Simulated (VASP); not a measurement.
# NO on Al(100): which site?, part 4 of 8

Aim: adsorption energies of NO on the high-symmetry sites of Al(100), at a coverage of 1/4.

VASP 6.6.1, plane waves and PAW; the level of theory is named at each step.

So far. Step 4 (Surface relaxation): The run ended after 9 ionic steps, 0.058 eV below its first step, once the forces on the free atoms met EDIFFG = -0.03. Step 5 (Potential and states of the slab): The vacuum level lies 4.16 eV above the Fermi level at the upper face; both faces agree, as the slab has next to no dipole.

## Step 6: The free molecule

This step: PBE, spin-polarised, with small moments to start from; plane waves and PAW (N, O) (VASP 6.6.1).

System of this step: NO. The cell holds 2 atoms: 1 N and 1 O. Its edges and angles: a = 11.000 Å, b = 11.500 Å, c = 14.000 Å, α = 90.0°, β = 90.0°, γ = 90.0°. Vacuum lies along a, b and c.

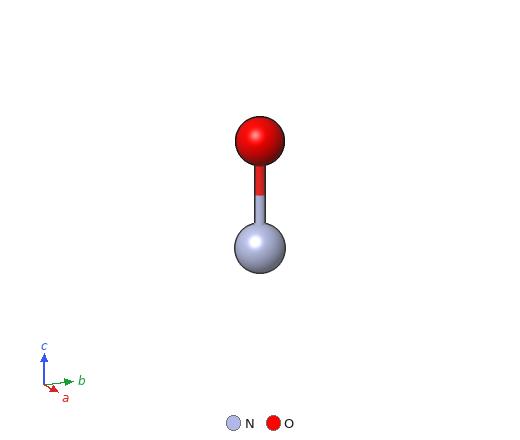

The cell of this step (nitrogen light blue, oxygen red).

The adsorption energy needs the molecule on its own, relaxed in a large box with the same cutoff and functional.

INCAR reads:

```
SYSTEM = NO
PREC = Normal
ENCUT = 440
EDIFF = 1E-05
NELM = 120
ISMEAR = 0
SIGMA = 0.01
LREAL = .FALSE.
ALGO = Normal
GGA = PE
NBANDS = 12
ISPIN = 2
MAGMOM = 0.6 0.6
LORBIT = 11
LWAVE = .FALSE.
LCHARG = .FALSE.
NCORE = 4
LASPH = .TRUE.
IBRION = 2
NSW = 30
ISIF = 2
EDIFFG = -0.03
POTIM = 0.4
MAXMIX = 40
ISYM = 0
```

POSCAR reads:

```
NO
1.0
   11.0000000000      0.0000000000      0.0000000000
    0.0000000000     11.5000000000      0.0000000000
    0.0000000000      0.0000000000     14.0000000000
N O
1 1
Direct
    0.5000000000      0.5000000000      0.4585714300
    0.5000000000      0.5000000000      0.5414285700
```

KPOINTS reads:

```
Automatic mesh
0
Gamma
1 1 1
0 0 0
```

Potentials, in the order of the species: N and O (PBE family, release 64).

Launch:

```console
> mpirun -np 4 vasp_gam
```

The program printed:

```text
[banner, memory and clock lines left out]
running    4 mpi-ranks, on    1 nodes
 distrk:  each k-point on    4 cores,    1 groups
 distr:  one band on    4 cores,    1 groups

 POSCAR found type information on POSCAR N O
 POSCAR found :  2 types and       2 ions
 LDA part: xc-table for (Slater+PW92), standard interpolation
 POSCAR, INCAR and KPOINTS ok, starting setup
 FFT: planning ... GRIDC
 FFT: planning ... GRID_SOFT
 FFT: planning ... GRID
 WAVECAR not read
 entering main loop
       N       E                     dE             d eps       ncg     rms          rms(c)
DAV:   1     0.119344585415E+03    0.11934E+03   -0.19444E+03    64   0.363E+02
DAV:   2     0.271254451991E+02   -0.92219E+02   -0.91207E+02    84   0.799E+01
DAV:   3    -0.946981198804E+01   -0.36595E+02   -0.36499E+02    60   0.821E+01
DAV:   4    -0.124340781886E+02   -0.29643E+01   -0.29619E+01    72   0.293E+01
DAV:   5    -0.124511845442E+02   -0.17106E-01   -0.17065E-01    60   0.215E+00    0.757E+00
DAV:   6    -0.120975618845E+02    0.35362E+00   -0.13750E+00    48   0.971E+00    0.388E+00
DAV:   7    -0.121815017520E+02   -0.83940E-01   -0.27763E-01    48   0.414E+00    0.207E+00
DAV:   8    -0.122316091474E+02   -0.50107E-01   -0.92829E-02    52   0.195E+00    0.569E-01
DAV:   9    -0.122786743624E+02   -0.47065E-01   -0.91307E-03    52   0.705E-01    0.332E-01
DAV:  10    -0.122983346638E+02   -0.19660E-01   -0.10984E-02    48   0.431E-01    0.487E-01
DAV:  11    -0.122919657999E+02    0.63689E-02   -0.52222E-03    56   0.307E-01    0.302E-01
DAV:  12    -0.122949418515E+02   -0.29761E-02   -0.90765E-03    48   0.339E-01    0.108E-01
DAV:  13    -0.123037820048E+02   -0.88402E-02   -0.49617E-04    48   0.202E-01    0.430E-02
DAV:  14    -0.123079260010E+02   -0.41440E-02   -0.15812E-04    48   0.812E-02    0.201E-02
DAV:  15    -0.123098165786E+02   -0.18906E-02   -0.11645E-04    48   0.566E-02    0.102E-02
DAV:  16    -0.123105153916E+02   -0.69881E-03   -0.50898E-05    48   0.338E-02    0.101E-02
DAV:  17    -0.123109217251E+02   -0.40633E-03   -0.37070E-05    56   0.281E-02    0.962E-03
DAV:  18    -0.123111927354E+02   -0.27101E-03   -0.54756E-05    48   0.313E-02    0.813E-03
DAV:  19    -0.123113331753E+02   -0.14044E-03   -0.10846E-05    56   0.151E-02    0.767E-03
DAV:  20    -0.123114933494E+02   -0.16017E-03   -0.20064E-05    48   0.207E-02    0.842E-03
DAV:  21    -0.123115314135E+02   -0.38064E-04   -0.66355E-06    56   0.127E-02    0.805E-03
DAV:  22    -0.123115531830E+02   -0.21769E-04   -0.96206E-06    48   0.147E-02    0.741E-03
DAV:  23    -0.123115706698E+02   -0.17487E-04   -0.54896E-06    56   0.117E-02    0.740E-03
DAV:  24    -0.123115781172E+02   -0.74474E-05   -0.89517E-06    48   0.142E-02
   1 F= -.12311578E+02 E0= -.12311578E+02  d E =-.123116E+02  mag=     1.0000
 curvature:   0.00 expect dE= 0.000E+00 dE for cont linesearch  0.000E+00
 trial: gam= 0.00000 g(F)=  0.935E-01 g(S)=  0.000E+00 ort = 0.000E+00 (trialstep = 0.100E+01)
 search vector abs. value=  0.935E-01
 bond charge predicted
       N       E                     dE             d eps       ncg     rms          rms(c)
DAV:   1    -0.120959958383E+02    0.21557E+00   -0.20638E+01    56   0.366E+01    0.189E+00
DAV:   2    -0.120063548495E+02    0.89641E-01   -0.39975E-01    48   0.488E+00    0.650E-01
DAV:   3    -0.120569207123E+02   -0.50566E-01   -0.20039E-02    48   0.113E+00    0.343E-01
DAV:   4    -0.120613502989E+02   -0.44296E-02   -0.63728E-02    48   0.133E+00    0.290E-01
DAV:   5    -0.120615142012E+02   -0.16390E-03   -0.32250E-02    48   0.900E-01    0.359E-01
DAV:   6    -0.120743339904E+02   -0.12820E-01   -0.14012E-03    56   0.315E-01    0.330E-01
DAV:   7    -0.120726933558E+02    0.16406E-02   -0.56727E-03    48   0.439E-01    0.302E-01
DAV:   8    -0.120619056524E+02    0.10788E-01   -0.31691E-02    48   0.922E-01    0.338E-01
DAV:   9    -0.120102486815E+02    0.51657E-01   -0.14945E-01    48   0.204E+00    0.897E-01
DAV:  10    -0.120690924865E+02   -0.58844E-01   -0.11380E-02    48   0.885E-01    0.598E-01
DAV:  11    -0.120762337015E+02   -0.71412E-02   -0.11427E-02    48   0.632E-01    0.421E-01
DAV:  12    -0.120795254294E+02   -0.32917E-02   -0.70404E-04    48   0.194E-01    0.377E-01
DAV:  13    -0.120716295709E+02    0.78959E-02   -0.34829E-02    48   0.932E-01    0.274E-01
DAV:  14    -0.120817962124E+02   -0.10167E-01   -0.10526E-03    48   0.319E-01    0.256E-01
DAV:  15    -0.120815335564E+02    0.26266E-03   -0.20172E-03    64   0.219E-01    0.271E-01
DAV:  16    -0.120819949289E+02   -0.46137E-03   -0.11321E-04    48   0.106E-01    0.254E-01
DAV:  17    -0.120779250910E+02    0.40698E-02   -0.12216E-02    48   0.585E-01    0.174E-01
DAV:  18    -0.120819260036E+02   -0.40009E-02   -0.18179E-03    48   0.272E-01    0.114E-01
DAV:  19    -0.120835328339E+02   -0.16068E-02   -0.25813E-04    56   0.100E-01    0.100E-01
DAV:  20    -0.120835474896E+02   -0.14656E-04   -0.78209E-04    48   0.144E-01    0.725E-02
DAV:  21    -0.120831253239E+02    0.42217E-03   -0.14201E-03    56   0.186E-01    0.609E-02
DAV:  22    -0.120830595493E+02    0.65775E-04   -0.13804E-03    56   0.174E-01    0.525E-02
DAV:  23    -0.120833139655E+02   -0.25442E-03   -0.11061E-03    56   0.154E-01    0.397E-02
DAV:  24    -0.120834581925E+02   -0.14423E-03   -0.97289E-04    48   0.146E-01    0.361E-02
DAV:  25    -0.120836713401E+02   -0.21315E-03   -0.73732E-04    48   0.129E-01    0.362E-02
DAV:  26    -0.120841604977E+02   -0.48916E-03   -0.12657E-04    56   0.692E-02    0.300E-02
DAV:  27    -0.120842679320E+02   -0.10743E-03   -0.75029E-05    48   0.695E-02    0.251E-02
DAV:  28    -0.120842105897E+02    0.57342E-04   -0.57583E-05    48   0.409E-02    0.258E-02
DAV:  29    -0.120840915852E+02    0.11900E-03   -0.15734E-04    48   0.636E-02    0.270E-02
DAV:  30    -0.120838705446E+02    0.22104E-03   -0.37847E-04    48   0.978E-02    0.325E-02
DAV:  31    -0.120842832954E+02   -0.41275E-03   -0.91124E-05    48   0.785E-02    0.246E-02
DAV:  32    -0.120842838321E+02   -0.53674E-06   -0.29549E-06    48   0.161E-02
   2 F= -.12084284E+02 E0= -.12084284E+02  d E =0.227294E+00  mag=     0.9999
 trial-energy change:    0.227294  1 .order    0.194110   -0.093474    0.481694
 step:   0.1247(harm=  0.1625)  dis= 0.00530  next Energy=   -12.317343 (dE=-0.576E-02)
 bond charge predicted
       N       E                     dE             d eps       ncg     rms          rms(c)
DAV:   1    -0.123169946656E+02   -0.23271E+00   -0.15665E+01    56   0.319E+01    0.173E+00
DAV:   2    -0.120380105851E+02    0.27898E+00   -0.17129E+00    48   0.783E+00    0.250E+00
DAV:   3    -0.120463947337E+02   -0.83841E-02   -0.31762E+00    48   0.955E+00    0.142E+00
DAV:   4    -0.122808695332E+02   -0.23447E+00   -0.39501E-01    48   0.381E+00    0.492E-01
DAV:   5    -0.123146839503E+02   -0.33814E-01   -0.56300E-03    48   0.629E-01    0.217E-01
DAV:   6    -0.122673239933E+02    0.47360E-01   -0.16364E-01    56   0.214E+00    0.711E-01
DAV:   7    -0.123047033534E+02   -0.37379E-01   -0.42750E-02    48   0.127E+00    0.646E-01
DAV:   8    -0.122989841026E+02    0.57193E-02   -0.36295E-02    48   0.101E+00    0.509E-01
DAV:   9    -0.123037422728E+02   -0.47582E-02   -0.47963E-02    48   0.118E+00    0.503E-01
DAV:  10    -0.122823185300E+02    0.21424E-01   -0.57825E-02    60   0.132E+00    0.933E-01
DAV:  11    -0.122910192689E+02   -0.87007E-02   -0.84548E-03    56   0.524E-01    0.104E+00
DAV:  12    -0.122915208567E+02   -0.50159E-03   -0.16075E-03    52   0.227E-01    0.115E+00
DAV:  13    -0.122918101558E+02   -0.28930E-03   -0.22034E-04    48   0.940E-02    0.119E+00
DAV:  14    -0.122944675692E+02   -0.26574E-02   -0.22306E-04    48   0.104E-01    0.114E+00
DAV:  15    -0.122982759961E+02   -0.38084E-02   -0.20690E-03    56   0.261E-01    0.103E+00
DAV:  16    -0.122928832497E+02    0.53927E-02   -0.15468E-03    48   0.269E-01    0.118E+00
DAV:  17    -0.122889385905E+02    0.39447E-02   -0.20320E-03    48   0.254E-01    0.126E+00
DAV:  18    -0.122894917303E+02   -0.55314E-03   -0.17050E-04    56   0.784E-02    0.127E+00
DAV:  19    -0.122888177058E+02    0.67402E-03   -0.90510E-05    56   0.528E-02    0.129E+00
DAV:  20    -0.122859983562E+02    0.28193E-02   -0.29794E-04    56   0.111E-01    0.136E+00
DAV:  21    -0.122866830929E+02   -0.68474E-03   -0.30777E-05    56   0.374E-02    0.136E+00
DAV:  22    -0.122940425612E+02   -0.73595E-02   -0.42191E-03    56   0.391E-01    0.119E+00
DAV:  23    -0.122923469054E+02    0.16957E-02   -0.16608E-04    48   0.110E-01    0.122E+00
DAV:  24    -0.122945756921E+02   -0.22288E-02   -0.12738E-04    56   0.824E-02    0.116E+00
DAV:  25    -0.122910918359E+02    0.34839E-02   -0.18506E-03    56   0.240E-01    0.122E+00
DAV:  26    -0.122872486453E+02    0.38432E-02   -0.21721E-03    48   0.261E-01    0.130E+00
DAV:  27    -0.122844589562E+02    0.27897E-02   -0.17919E-03    56   0.223E-01    0.135E+00
DAV:  28    -0.122997537404E+02   -0.15295E-01   -0.66241E-03    60   0.569E-01    0.980E-01
DAV:  29    -0.123035234873E+02   -0.37697E-02   -0.68238E-04    52   0.201E-01    0.821E-01
DAV:  30    -0.123065676732E+02   -0.30442E-02   -0.38154E-04    48   0.149E-01    0.691E-01
DAV:  31    -0.123123420867E+02   -0.57744E-02   -0.12676E-03    56   0.282E-01    0.451E-01
DAV:  32    -0.123094508798E+02    0.28912E-02   -0.34079E-03    48   0.308E-01    0.462E-01
DAV:  33    -0.123149474239E+02   -0.54965E-02   -0.78284E-04    48   0.248E-01    0.301E-01
DAV:  34    -0.123170373628E+02   -0.20899E-02   -0.17422E-03    48   0.319E-01    0.777E-02
DAV:  35    -0.123164097032E+02    0.62766E-03   -0.62305E-04    52   0.187E-01    0.150E-01
DAV:  36    -0.123159945322E+02    0.41517E-03   -0.19117E-04    52   0.781E-02    0.191E-01
DAV:  37    -0.123166443127E+02   -0.64978E-03   -0.77898E-04    48   0.162E-01    0.818E-02
DAV:  38    -0.123172866209E+02   -0.64231E-03   -0.14521E-04    48   0.851E-02    0.440E-02
DAV:  39    -0.123175667010E+02   -0.28008E-03   -0.20410E-05    48   0.431E-02    0.216E-02
DAV:  40    -0.123176369666E+02   -0.70266E-04   -0.54398E-05    48   0.569E-02    0.113E-02
DAV:  41    -0.123176400703E+02   -0.31037E-05   -0.16703E-05    60   0.220E-02
   3 F= -.12317640E+02 E0= -.12317640E+02  d E =-.606195E-02  mag=     0.9999
 curvature:  -0.08 expect dE=-0.249E-05 dE for cont linesearch -0.249E-05
 trial: gam= 0.00000 g(F)=  0.307E-04 g(S)=  0.000E+00 ort =-0.169E-02 (trialstep = 0.825E+00)
 search vector abs. value=  0.307E-04
 reached required accuracy - stopping structural energy minimisation
```

Run time: 92 s. Hardware: 4 MPI ranks of Intel Xeon Platinum 8259CL at 2.50GHz (Skylake/Cascade Lake), shared host; peak memory 1.1 GiB.

From OUTCAR (step 6):

```text
   k-points           NKPTS =      1   k-points in BZ     NKDIM =      1   number of bands    NBANDS=     12

   ENCUT  =  440.0 eV  32.34 Ry    5.69 a.u.  18.81 19.67 23.94*2*pi/ulx,y,z

   NELECT =      11.0000    total number of electrons

 E-fermi :  -4.5425

 spin component 1
 k-point     1 :       0.0000    0.0000    0.0000
  band No.  band energies     occupation
    ...
      2     -16.8870      1.00000
      3     -12.6963      1.00000
      4     -12.6483      1.00000
      5     -11.6290      1.00000
      6      -4.6417      1.00000
      7      -4.3585      0.00000
      8      -0.2659      0.00000
      9       0.4898      0.00000
     10       0.5458      0.00000
     11       0.8271      0.00000
    ...

 spin component 2
 k-point     1 :       0.0000    0.0000    0.0000
  band No.  band energies     occupation
      1     -30.7478      1.00000
      2     -16.1338      1.00000
      3     -12.4047      1.00000
      4     -11.3750      1.00000
      5     -11.1017      1.00000
      6      -3.9685      0.00000
      7      -2.7581      0.00000
      8      -0.1777      0.00000
      9       0.5782      0.00000
     10       0.6093      0.00000
    ...

  Total       -0.4693625     -0.4240427     -0.3989980      0.0419281     -0.0000001      0.0000000
  in kB       -0.4246199     -0.3836203     -0.3609631      0.0379313     -0.0000001      0.0000000
  external PRESSURE =      -0.3897344 kB  Pullay stress =       0.0000000 kB

 POSITION                                       TOTAL-FORCE (eV/Angst)
 -----------------------------------------------------------------------------------
      5.50000      5.75000      6.41470        -0.000000      0.000000      0.019938
      5.50000      5.75000      7.58530         0.000000     -0.000000     -0.019938
 -----------------------------------------------------------------------------------
    total drift:                                0.000000     -0.000000      0.004433

  FREE ENERGIE OF THE ION-ELECTRON SYSTEM (eV)
  ---------------------------------------------------
  free  energy   TOTEN  =       -12.3176400703 eV

  energy  without entropy=      -12.3176400703  energy(sigma->0) =      -12.31764007

 magnetization (x)
# of ion       s       p       d       tot
------------------------------------------
    1        0.010   0.440   0.000   0.450
    2        0.003   0.258   0.000   0.261
--------------------------------------------------
tot          0.013   0.698   0.000   0.711

[... 1 part as in an earlier step ...]

[... 7 further parts left out ...]
```

The steps of the relaxation:

```csv
step,energy less that of the first step (eV),largest force (eV/Å)
1,0.0000,1.1004
2,0.2273,5.6709
3,-0.0061,0.0199
```

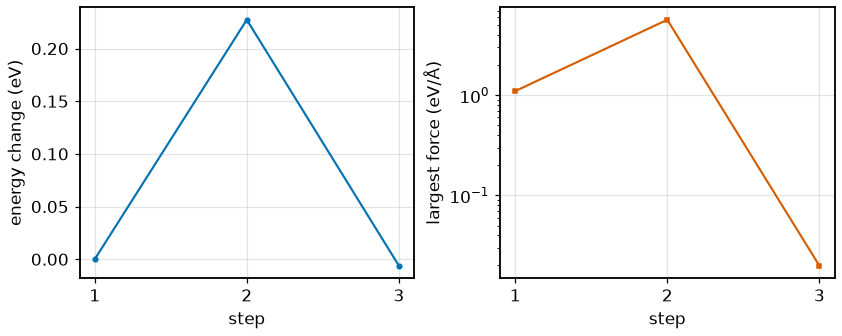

Energy and largest force along the relaxation.

Final coordinates:

```xyz
2
Lattice="11.0000 0.0000 0.0000 0.0000 11.5000 0.0000 0.0000 0.0000 14.0000" Properties=species:S:1:pos:R:3
N     5.5000    5.7500    6.4147
O     5.5000    5.7500    7.5853
```

This step gave:

```yaml
electronic_cycles: 97
electrons: 11
free_energy_toten: -12.32 eV
moment_of_the_cell_from_the_last_line_of_the_log: 1 μB
gap_between_the_highest_filled_and_lowest_empty_level: 0.2832 eV
```

Spin moment in the PAW sphere by atom:

```csv
atom,spin moment in the PAW sphere (μB)
N1,0.450
O2,0.261
```

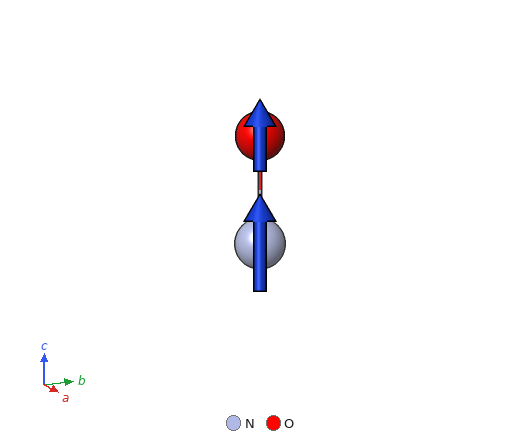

Spin moment in the PAW sphere as arrows, the longest 0.45 μB. Up and down stand for the sign. Arrows give size and sign along the axis of quantisation, drawn up and down the page.

The run ended after 3 ionic steps, 0.006 eV below its first step, once the forces on the free atoms met EDIFFG = -0.03.

Energy at zero smearing: -12.31764 eV.

[end of part 4 of 8]

[Lines on the potential files, build, host, timing and source positions are cut from VASP's logs without a mark.]

[Logs are printed without paths, hosts, clocks, repeated set-up lines and the standing remarks that a program may print on its own settings, such as how far it seeks lower states.]

[Hosts, paths, dates, database ids (printed as entryN), source tags and the programs' standing remarks are cut or masked in the printed files.]

[Runs that stopped without an error message from VASP are left out.]

[In band tables of VASP the shares of atoms and orbitals are scaled to a sum of 1 inside the atoms' spheres.]
